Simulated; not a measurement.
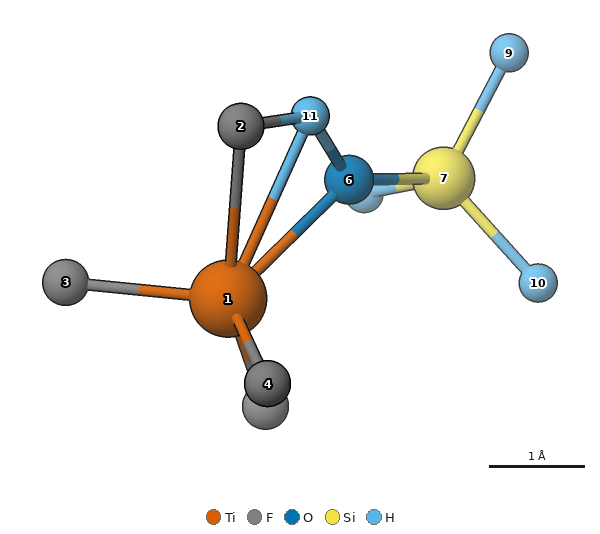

Fig. 1: The structure as given in the input (ball-and-stick view, seen at a tilt; atoms are numbered from 1 in the order of the input). Sticks mark near contacts.

Molecular dynamics, with input and output: TiSiH4OF4 (part 1 of 5)

TiSiH4OF4, computed with RKS PBE/def2-SVP.

It belongs to a series of runs on one base structure; here: dynamics from the highest image of the converged band. Figures and captions count atoms from 1; the log counts them from 0 in places.

Input
```yaml
crystal:
  periodic: [false, false, false]
  atoms:
    - { symbol: Ti, position_ang: [-0.191373, 0.099933, -0.115292] }
    - { symbol: F, position_ang: [-0.378367, 0.667489, 1.880023] }
    - { symbol: F, position_ang: [1.243336, -0.830283, 0.222091] }
    - { symbol: F, position_ang: [0.170485, 1.725702, -0.627191] }
    - { symbol: F, position_ang: [-0.747635, -0.63917, -1.611003] }
    - { symbol: O, position_ang: [-1.939426, -0.345096, 0.682927] }
    - { symbol: Si, position_ang: [-3.351066, -1.157015, 0.177069] }
    - { symbol: H, position_ang: [-3.005684, -2.564701, -0.207416] }
    - { symbol: H, position_ang: [-4.294132, -1.15132, 1.344158] }
    - { symbol: H, position_ang: [-3.954177, -0.424854, -0.983746] }
    - { symbol: H, position_ang: [-1.380161, 0.186512, 1.64568] }
basis:
  gaussian: { orbitals: def2-SVP }
hamiltonian:
  xc: pbe
md:
  timestep: 0.5
  n_steps: 200
  ensemble: nve
  temperature: 100.0
  initial_velocities: maxwell_boltzmann
  seed: 11021
```

Hardware: 4 threads of Arm Neoverse V1, 24 GiB of memory available, shared host.

Launched with:
```bash
dft run input.yaml --threads 4 --pin off --max-ram 5120MiB --backend cpu --events-out ev --progress --plain --runs-dir out
```

Output
```
Engine: dft, aarch64-unknown-linux-gnu
Functional definition: PBE
  parameter kappa = 0.804
  parameter beta = 0.06672455060314922
  exchange = pbe_x(kappa = kappa, mu = beta*pi^2/3)
  correlation = pbe_c(beta = beta)
1543 factors; their error is unknown
mean field evaluation 1: about -43931.6976 eV, gradient 8.4e1 eV
mean field evaluation 2: about -43495.4680 eV, gradient 4.5e2 eV
mean field evaluation 4: about -43940.9103 eV, gradient 3.6e1 eV
mean field evaluation 8: about -43943.4498 eV, gradient 2.8e-1 eV
mean field evaluation 16: about -43943.3767 eV, gradient 4.2e-3 eV
mean field -43943.37673210 eV, -1614.8893090142 hartree, gradient 5.7e-5 eV, S^2 0.000000; 0 other end points of the search recorded, 0 dependent functions left out
the calculation of the forces begins
reference -43943.37682851 eV, -1614.8893125573 hartree; 42, 42 occupied and 97, 97 virtual orbitals, 1543 factors
md step     0: t =     0.00 fs  T =   100.0 K  F+E_penalty+E_count = -43943.37673210 eV  E_kin = 0.116334 eV  conserved = -43943.26039810 eV  (33 SCF iters)
these checks for a lower state are left out or cut short: starts, cluster_reference, orbital_swaps, neighbouring_geometries, increment
1543 factors; their error is unknown
mean field -43943.37610658 eV, -1614.8892860266 hartree, gradient 5.9e-6 eV, S^2 0.000000; 0 other end points of the search recorded, 0 dependent functions left out
the calculation of the forces begins
reference -43943.37620300 eV, -1614.8892895702 hartree; 42, 42 occupied and 97, 97 virtual orbitals, 1543 factors
md step     1: t =     0.50 fs  T =    99.5 K  F+E_penalty+E_count = -43943.37610658 eV  E_kin = 0.115710 eV  conserved = -43943.26039628 eV  (36 SCF iters)
[... from here on the SCF iterations and repeated set-up lines of each step are left out, up to the last step ...]
md step     2: t =     1.00 fs  T =    98.0 K  F+E_penalty+E_count = -43943.37435444 eV  E_kin = 0.113966 eV  conserved = -43943.26038885 eV  (36 SCF iters)
md step     3: t =     1.50 fs  T =    95.6 K  F+E_penalty+E_count = -43943.37159918 eV  E_kin = 0.111223 eV  conserved = -43943.26037656 eV  (36 SCF iters)
md step     4: t =     2.00 fs  T =    92.6 K  F+E_penalty+E_count = -43943.36804170 eV  E_kin = 0.107680 eV  conserved = -43943.26036160 eV  (35 SCF iters)
md step     5: t =     2.50 fs  T =    89.0 K  F+E_penalty+E_count = -43943.36393076 eV  E_kin = 0.103586 eV  conserved = -43943.26034526 eV  (35 SCF iters)
md step     6: t =     3.00 fs  T =    85.3 K  F+E_penalty+E_count = -43943.35952975 eV  E_kin = 0.099199 eV  conserved = -43943.26033037 eV  (35 SCF iters)
md step     7: t =     3.50 fs  T =    81.5 K  F+E_penalty+E_count = -43943.35507713 eV  E_kin = 0.094758 eV  conserved = -43943.26031901 eV  (35 SCF iters)
md step     8: t =     4.00 fs  T =    77.7 K  F+E_penalty+E_count = -43943.35075539 eV  E_kin = 0.090442 eV  conserved = -43943.26031294 eV  (36 SCF iters)
md step     9: t =     4.50 fs  T =    74.2 K  F+E_penalty+E_count = -43943.34666951 eV  E_kin = 0.086358 eV  conserved = -43943.26031130 eV  (36 SCF iters)
md step    10: t =     5.00 fs  T =    70.9 K  F+E_penalty+E_count = -43943.34284717 eV  E_kin = 0.082533 eV  conserved = -43943.26031437 eV  (35 SCF iters)
md step    11: t =     5.50 fs  T =    67.8 K  F+E_penalty+E_count = -43943.33924706 eV  E_kin = 0.078927 eV  conserved = -43943.26031956 eV  (36 SCF iters)
md step    12: t =     6.00 fs  T =    64.9 K  F+E_penalty+E_count = -43943.33578736 eV  E_kin = 0.075462 eV  conserved = -43943.26032539 eV  (28 SCF iters)
md step    13: t =     6.50 fs  T =    61.9 K  F+E_penalty+E_count = -43943.33237475 eV  E_kin = 0.072045 eV  conserved = -43943.26032993 eV  (28 SCF iters)
md step    14: t =     7.00 fs  T =    59.0 K  F+E_penalty+E_count = -43943.32893548 eV  E_kin = 0.068604 eV  conserved = -43943.26033167 eV  (27 SCF iters)
md step    15: t =     7.50 fs  T =    56.0 K  F+E_penalty+E_count = -43943.32543878 eV  E_kin = 0.065110 eV  conserved = -43943.26032922 eV  (27 SCF iters)
md step    16: t =     8.00 fs  T =    52.9 K  F+E_penalty+E_count = -43943.32191310 eV  E_kin = 0.061590 eV  conserved = -43943.26032356 eV  (28 SCF iters)
md step    17: t =     8.50 fs  T =    50.0 K  F+E_penalty+E_count = -43943.31844571 eV  E_kin = 0.058130 eV  conserved = -43943.26031521 eV  (26 SCF iters)
md step    18: t =     9.00 fs  T =    47.2 K  F+E_penalty+E_count = -43943.31517478 eV  E_kin = 0.054871 eV  conserved = -43943.26030421 eV  (28 SCF iters)
md step    19: t =     9.50 fs  T =    44.7 K  F+E_penalty+E_count = -43943.31227529 eV  E_kin = 0.051983 eV  conserved = -43943.26029233 eV  (28 SCF iters)
md step    20: t =    10.00 fs  T =    42.7 K  F+E_penalty+E_count = -43943.30993532 eV  E_kin = 0.049654 eV  conserved = -43943.26028115 eV  (35 SCF iters)
md step    21: t =    10.50 fs  T =    41.3 K  F+E_penalty+E_count = -43943.30833233 eV  E_kin = 0.048060 eV  conserved = -43943.26027211 eV  (27 SCF iters)
md step    22: t =    11.00 fs  T =    40.7 K  F+E_penalty+E_count = -43943.30760995 eV  E_kin = 0.047344 eV  conserved = -43943.26026644 eV  (28 SCF iters)
md step    23: t =    11.50 fs  T =    40.9 K  F+E_penalty+E_count = -43943.30785811 eV  E_kin = 0.047593 eV  conserved = -43943.26026498 eV  (28 SCF iters)
md step    24: t =    12.00 fs  T =    42.0 K  F+E_penalty+E_count = -43943.30909921 eV  E_kin = 0.048831 eV  conserved = -43943.26026818 eV  (28 SCF iters)
md step    25: t =    12.50 fs  T =    43.8 K  F+E_penalty+E_count = -43943.31128150 eV  E_kin = 0.051006 eV  conserved = -43943.26027585 eV  (27 SCF iters)
md step    26: t =    13.00 fs  T =    46.4 K  F+E_penalty+E_count = -43943.31428161 eV  E_kin = 0.053994 eV  conserved = -43943.26028730 eV  (28 SCF iters)
md step    27: t =    13.50 fs  T =    49.5 K  F+E_penalty+E_count = -43943.31791536 eV  E_kin = 0.057615 eV  conserved = -43943.26030080 eV  (28 SCF iters)
md step    28: t =    14.00 fs  T =    53.0 K  F+E_penalty+E_count = -43943.32195948 eV  E_kin = 0.061644 eV  conserved = -43943.26031575 eV  (36 SCF iters)
md step    29: t =    14.50 fs  T =    56.6 K  F+E_penalty+E_count = -43943.32617457 eV  E_kin = 0.065845 eV  conserved = -43943.26032981 eV  (36 SCF iters)
md step    30: t =    15.00 fs  T =    60.2 K  F+E_penalty+E_count = -43943.33033539 eV  E_kin = 0.069995 eV  conserved = -43943.26034066 eV  (36 SCF iters)
md step    31: t =    15.50 fs  T =    63.5 K  F+E_penalty+E_count = -43943.33426052 eV  E_kin = 0.073912 eV  conserved = -43943.26034806 eV  (36 SCF iters)
md step    32: t =    16.00 fs  T =    66.6 K  F+E_penalty+E_count = -43943.33783067 eV  E_kin = 0.077480 eV  conserved = -43943.26035060 eV  (36 SCF iters)
md step    33: t =    16.50 fs  T =    69.3 K  F+E_penalty+E_count = -43943.34100289 eV  E_kin = 0.080654 eV  conserved = -43943.26034852 eV  (35 SCF iters)
md step    34: t =    17.00 fs  T =    71.7 K  F+E_penalty+E_count = -43943.34380811 eV  E_kin = 0.083465 eV  conserved = -43943.26034271 eV  (35 SCF iters)
md step    35: t =    17.50 fs  T =    73.9 K  F+E_penalty+E_count = -43943.34633617 eV  E_kin = 0.086001 eV  conserved = -43943.26033488 eV  (35 SCF iters)
md step    36: t =    18.00 fs  T =    76.0 K  F+E_penalty+E_count = -43943.34870888 eV  E_kin = 0.088382 eV  conserved = -43943.26032710 eV  (35 SCF iters)
md step    37: t =    18.50 fs  T =    78.0 K  F+E_penalty+E_count = -43943.35104780 eV  E_kin = 0.090726 eV  conserved = -43943.26032220 eV  (34 SCF iters)
md step    38: t =    19.00 fs  T =    80.0 K  F+E_penalty+E_count = -43943.35343954 eV  E_kin = 0.093118 eV  conserved = -43943.26032113 eV  (35 SCF iters)
md step    39: t =    19.50 fs  T =    82.2 K  F+E_penalty+E_count = -43943.35591218 eV  E_kin = 0.095589 eV  conserved = -43943.26032340 eV  (35 SCF iters)
md step    40: t =    20.00 fs  T =    84.3 K  F+E_penalty+E_count = -43943.35842785 eV  E_kin = 0.098098 eV  conserved = -43943.26033021 eV  (35 SCF iters)
md step    41: t =    20.50 fs  T =    86.4 K  F+E_penalty+E_count = -43943.36088312 eV  E_kin = 0.100543 eV  conserved = -43943.26033986 eV  (35 SCF iters)
md step    42: t =    21.00 fs  T =    88.3 K  F+E_penalty+E_count = -43943.36313121 eV  E_kin = 0.102781 eV  conserved = -43943.26035041 eV  (34 SCF iters)
md step    43: t =    21.50 fs  T =    90.0 K  F+E_penalty+E_count = -43943.36501120 eV  E_kin = 0.104651 eV  conserved = -43943.26035987 eV  (35 SCF iters)
md step    44: t =    22.00 fs  T =    91.1 K  F+E_penalty+E_count = -43943.36637958 eV  E_kin = 0.106014 eV  conserved = -43943.26036579 eV  (35 SCF iters)
md step    45: t =    22.50 fs  T =    91.8 K  F+E_penalty+E_count = -43943.36714126 eV  E_kin = 0.106773 eV  conserved = -43943.26036800 eV  (35 SCF iters)
md step    46: t =    23.00 fs  T =    91.9 K  F+E_penalty+E_count = -43943.36726589 eV  E_kin = 0.106900 eV  conserved = -43943.26036560 eV  (34 SCF iters)
md step    47: t =    23.50 fs  T =    91.5 K  F+E_penalty+E_count = -43943.36679720 eV  E_kin = 0.106438 eV  conserved = -43943.26035873 eV  (35 SCF iters)
md step    48: t =    24.00 fs  T =    90.7 K  F+E_penalty+E_count = -43943.36584899 eV  E_kin = 0.105500 eV  conserved = -43943.26034912 eV  (35 SCF iters)
md step    49: t =    24.50 fs  T =    89.6 K  F+E_penalty+E_count = -43943.36458705 eV  E_kin = 0.104250 eV  conserved = -43943.26033695 eV  (34 SCF iters)
md step    50: t =    25.00 fs  T =    88.4 K  F+E_penalty+E_count = -43943.36321033 eV  E_kin = 0.102886 eV  conserved = -43943.26032445 eV  (34 SCF iters)
md step    51: t =    25.50 fs  T =    87.3 K  F+E_penalty+E_count = -43943.36192247 eV  E_kin = 0.101609 eV  conserved = -43943.26031372 eV  (35 SCF iters)
md step    52: t =    26.00 fs  T =    86.5 K  F+E_penalty+E_count = -43943.36090393 eV  E_kin = 0.100599 eV  conserved = -43943.26030523 eV  (34 SCF iters)
md step    53: t =    26.50 fs  T =    86.0 K  F+E_penalty+E_count = -43943.36029186 eV  E_kin = 0.099991 eV  conserved = -43943.26030064 eV  (34 SCF iters)
md step    54: t =    27.00 fs  T =    85.8 K  F+E_penalty+E_count = -43943.36016102 eV  E_kin = 0.099861 eV  conserved = -43943.26030040 eV  (34 SCF iters)
md step    55: t =    27.50 fs  T =    86.1 K  F+E_penalty+E_count = -43943.36051653 eV  E_kin = 0.100212 eV  conserved = -43943.26030443 eV  (34 SCF iters)
md step    56: t =    28.00 fs  T =    86.8 K  F+E_penalty+E_count = -43943.36129578 eV  E_kin = 0.100984 eV  conserved = -43943.26031189 eV  (34 SCF iters)
md step    57: t =    28.50 fs  T =    87.7 K  F+E_penalty+E_count = -43943.36238107 eV  E_kin = 0.102060 eV  conserved = -43943.26032127 eV  (33 SCF iters)
md step    58: t =    29.00 fs  T =    88.8 K  F+E_penalty+E_count = -43943.36362162 eV  E_kin = 0.103291 eV  conserved = -43943.26033057 eV  (34 SCF iters)
md step    59: t =    29.50 fs  T =    89.8 K  F+E_penalty+E_count = -43943.36486368 eV  E_kin = 0.104525 eV  conserved = -43943.26033879 eV  (33 SCF iters)
md step    60: t =    30.00 fs  T =    90.8 K  F+E_penalty+E_count = -43943.36597922 eV  E_kin = 0.105636 eV  conserved = -43943.26034351 eV  (34 SCF iters)
md step    61: t =    30.50 fs  T =    91.6 K  F+E_penalty+E_count = -43943.36689702 eV  E_kin = 0.106554 eV  conserved = -43943.26034349 eV  (34 SCF iters)
md step    62: t =    31.00 fs  T =    92.2 K  F+E_penalty+E_count = -43943.36762261 eV  E_kin = 0.107285 eV  conserved = -43943.26033806 eV  (32 SCF iters)
md step    63: t =    31.50 fs  T =    92.8 K  F+E_penalty+E_count = -43943.36824621 eV  E_kin = 0.107919 eV  conserved = -43943.26032741 eV  (34 SCF iters)
md step    64: t =    32.00 fs  T =    93.4 K  F+E_penalty+E_count = -43943.36893559 eV  E_kin = 0.108622 eV  conserved = -43943.26031374 eV  (33 SCF iters)
md step    65: t =    32.50 fs  T =    94.2 K  F+E_penalty+E_count = -43943.36990985 eV  E_kin = 0.109611 eV  conserved = -43943.26029918 eV  (34 SCF iters)
md step    66: t =    33.00 fs  T =    95.5 K  F+E_penalty+E_count = -43943.37140427 eV  E_kin = 0.111117 eV  conserved = -43943.26028683 eV  (34 SCF iters)
md step    67: t =    33.50 fs  T =    97.4 K  F+E_penalty+E_count = -43943.37362603 eV  E_kin = 0.113348 eV  conserved = -43943.26027808 eV  (33 SCF iters)
md step    68: t =    34.00 fs  T =   100.1 K  F+E_penalty+E_count = -43943.37671876 eV  E_kin = 0.116444 eV  conserved = -43943.26027511 eV  (33 SCF iters)
md step    69: t =    34.50 fs  T =   103.5 K  F+E_penalty+E_count = -43943.38073437 eV  E_kin = 0.120456 eV  conserved = -43943.26027841 eV  (34 SCF iters)
md step    70: t =    35.00 fs  T =   107.7 K  F+E_penalty+E_count = -43943.38562590 eV  E_kin = 0.125339 eV  conserved = -43943.26028717 eV  (33 SCF iters)
md step    71: t =    35.50 fs  T =   112.6 K  F+E_penalty+E_count = -43943.39126006 eV  E_kin = 0.130961 eV  conserved = -43943.26029947 eV  (33 SCF iters)
md step    72: t =    36.00 fs  T =   117.9 K  F+E_penalty+E_count = -43943.39744621 eV  E_kin = 0.137133 eV  conserved = -43943.26031296 eV  (32 SCF iters)
md step    73: t =    36.50 fs  T =   123.5 K  F+E_penalty+E_count = -43943.40397393 eV  E_kin = 0.143649 eV  conserved = -43943.26032526 eV  (32 SCF iters)
md step    74: t =    37.00 fs  T =   129.2 K  F+E_penalty+E_count = -43943.41065046 eV  E_kin = 0.150316 eV  conserved = -43943.26033452 eV  (32 SCF iters)
md step    75: t =    37.50 fs  T =   134.9 K  F+E_penalty+E_count = -43943.41732897 eV  E_kin = 0.156990 eV  conserved = -43943.26033911 eV  (32 SCF iters)
md step    76: t =    38.00 fs  T =   140.6 K  F+E_penalty+E_count = -43943.42392712 eV  E_kin = 0.163587 eV  conserved = -43943.26034011 eV  (32 SCF iters)
md step    77: t =    38.50 fs  T =   146.2 K  F+E_penalty+E_count = -43943.43042571 eV  E_kin = 0.170088 eV  conserved = -43943.26033769 eV  (32 SCF iters)
md step    78: t =    39.00 fs  T =   151.7 K  F+E_penalty+E_count = -43943.43686178 eV  E_kin = 0.176529 eV  conserved = -43943.26033266 eV  (33 SCF iters)
md step    79: t =    39.50 fs  T =   157.3 K  F+E_penalty+E_count = -43943.44331405 eV  E_kin = 0.182987 eV  conserved = -43943.26032680 eV  (33 SCF iters)
md step    80: t =    40.00 fs  T =   162.9 K  F+E_penalty+E_count = -43943.44988259 eV  E_kin = 0.189563 eV  conserved = -43943.26032006 eV  (33 SCF iters)
md step    81: t =    40.50 fs  T =   168.8 K  F+E_penalty+E_count = -43943.45667530 eV  E_kin = 0.196361 eV  conserved = -43943.26031425 eV  (33 SCF iters)
md step    82: t =    41.00 fs  T =   174.9 K  F+E_penalty+E_count = -43943.46378838 eV  E_kin = 0.203479 eV  conserved = -43943.26030976 eV  (34 SCF iters)
md step    83: t =    41.50 fs  T =   181.4 K  F+E_penalty+E_count = -43943.47129364 eV  E_kin = 0.210986 eV  conserved = -43943.26030804 eV  (34 SCF iters)
md step    84: t =    42.00 fs  T =   188.2 K  F+E_penalty+E_count = -43943.47922229 eV  E_kin = 0.218913 eV  conserved = -43943.26030945 eV  (34 SCF iters)
md step    85: t =    42.50 fs  T =   195.3 K  F+E_penalty+E_count = -43943.48755463 eV  E_kin = 0.227240 eV  conserved = -43943.26031458 eV  (34 SCF iters)
md step    86: t =    43.00 fs  T =   202.8 K  F+E_penalty+E_count = -43943.49621224 eV  E_kin = 0.235889 eV  conserved = -43943.26032343 eV  (34 SCF iters)
md step    87: t =    43.50 fs  T =   210.4 K  F+E_penalty+E_count = -43943.50505891 eV  E_kin = 0.244724 eV  conserved = -43943.26033530 eV  (33 SCF iters)
md step    88: t =    44.00 fs  T =   218.0 K  F+E_penalty+E_count = -43943.51391163 eV  E_kin = 0.253563 eV  conserved = -43943.26034841 eV  (34 SCF iters)
md step    89: t =    44.50 fs  T =   225.4 K  F+E_penalty+E_count = -43943.52256475 eV  E_kin = 0.262203 eV  conserved = -43943.26036147 eV  (33 SCF iters)
md step    90: t =    45.00 fs  T =   232.5 K  F+E_penalty+E_count = -43943.53082019 eV  E_kin = 0.270448 eV  conserved = -43943.26037220 eV  (34 SCF iters)
md step    91: t =    45.50 fs  T =   239.1 K  F+E_penalty+E_count = -43943.53852340 eV  E_kin = 0.278145 eV  conserved = -43943.26037802 eV  (34 SCF iters)
md step    92: t =    46.00 fs  T =   245.2 K  F+E_penalty+E_count = -43943.54559571 eV  E_kin = 0.285218 eV  conserved = -43943.26037766 eV  (34 SCF iters)
md step    93: t =    46.50 fs  T =   250.7 K  F+E_penalty+E_count = -43943.55205257 eV  E_kin = 0.291681 eV  conserved = -43943.26037165 eV  (33 SCF iters)
md step    94: t =    47.00 fs  T =   255.8 K  F+E_penalty+E_count = -43943.55799962 eV  E_kin = 0.297638 eV  conserved = -43943.26036145 eV  (33 SCF iters)
md step    95: t =    47.50 fs  T =   260.7 K  F+E_penalty+E_count = -43943.56360732 eV  E_kin = 0.303257 eV  conserved = -43943.26034997 eV  (34 SCF iters)
md step    96: t =    48.00 fs  T =   265.4 K  F+E_penalty+E_count = -43943.56906560 eV  E_kin = 0.308725 eV  conserved = -43943.26034061 eV  (34 SCF iters)
md step    97: t =    48.50 fs  T =   270.1 K  F+E_penalty+E_count = -43943.57453091 eV  E_kin = 0.314195 eV  conserved = -43943.26033630 eV  (33 SCF iters)
md step    98: t =    49.00 fs  T =   274.8 K  F+E_penalty+E_count = -43943.58008154 eV  E_kin = 0.319742 eV  conserved = -43943.26033966 eV  (34 SCF iters)
md step    99: t =    49.50 fs  T =   279.7 K  F+E_penalty+E_count = -43943.58568850 eV  E_kin = 0.325340 eV  conserved = -43943.26034841 eV  (34 SCF iters)
md step   100: t =    50.00 fs  T =   284.4 K  F+E_penalty+E_count = -43943.59122473 eV  E_kin = 0.330863 eV  conserved = -43943.26036191 eV  (34 SCF iters)
md step   101: t =    50.50 fs  T =   288.9 K  F+E_penalty+E_count = -43943.59648893 eV  E_kin = 0.336112 eV  conserved = -43943.26037730 eV  (34 SCF iters)
md step   102: t =    51.00 fs  T =   293.0 K  F+E_penalty+E_count = -43943.60125092 eV  E_kin = 0.340859 eV  conserved = -43943.26039158 eV  (34 SCF iters)
md step   103: t =    51.50 fs  T =   296.5 K  F+E_penalty+E_count = -43943.60529766 eV  E_kin = 0.344895 eV  conserved = -43943.26040245 eV  (32 SCF iters)
md step   104: t =    52.00 fs  T =   299.2 K  F+E_penalty+E_count = -43943.60846871 eV  E_kin = 0.348061 eV  conserved = -43943.26040811 eV  (34 SCF iters)
md step   105: t =    52.50 fs  T =   301.1 K  F+E_penalty+E_count = -43943.61067796 eV  E_kin = 0.350268 eV  conserved = -43943.26040967 eV  (34 SCF iters)
md step   106: t =    53.00 fs  T =   302.2 K  F+E_penalty+E_count = -43943.61191234 eV  E_kin = 0.351505 eV  conserved = -43943.26040705 eV  (34 SCF iters)
md step   107: t =    53.50 fs  T =   302.4 K  F+E_penalty+E_count = -43943.61222512 eV  E_kin = 0.351824 eV  conserved = -43943.26040140 eV  (34 SCF iters)
md step   108: t =    54.00 fs  T =   302.0 K  F+E_penalty+E_count = -43943.61172004 eV  E_kin = 0.351327 eV  conserved = -43943.26039331 eV  (34 SCF iters)
md step   109: t =    54.50 fs  T =   301.0 K  F+E_penalty+E_count = -43943.61053902 eV  E_kin = 0.350155 eV  conserved = -43943.26038408 eV  (34 SCF iters)
md step   110: t =    55.00 fs  T =   299.5 K  F+E_penalty+E_count = -43943.60884927 eV  E_kin = 0.348476 eV  conserved = -43943.26037302 eV  (34 SCF iters)
md step   111: t =    55.50 fs  T =   297.8 K  F+E_penalty+E_count = -43943.60683910 eV  E_kin = 0.346477 eV  conserved = -43943.26036187 eV  (34 SCF iters)
```

Cost: the PBE/def2-SVP dynamics run behind this (11 atoms in its input) took 7.5 min of wall time on 4 threads of Arm Neoverse V1. The machine was shared, so the time is rough. The program was a development build.
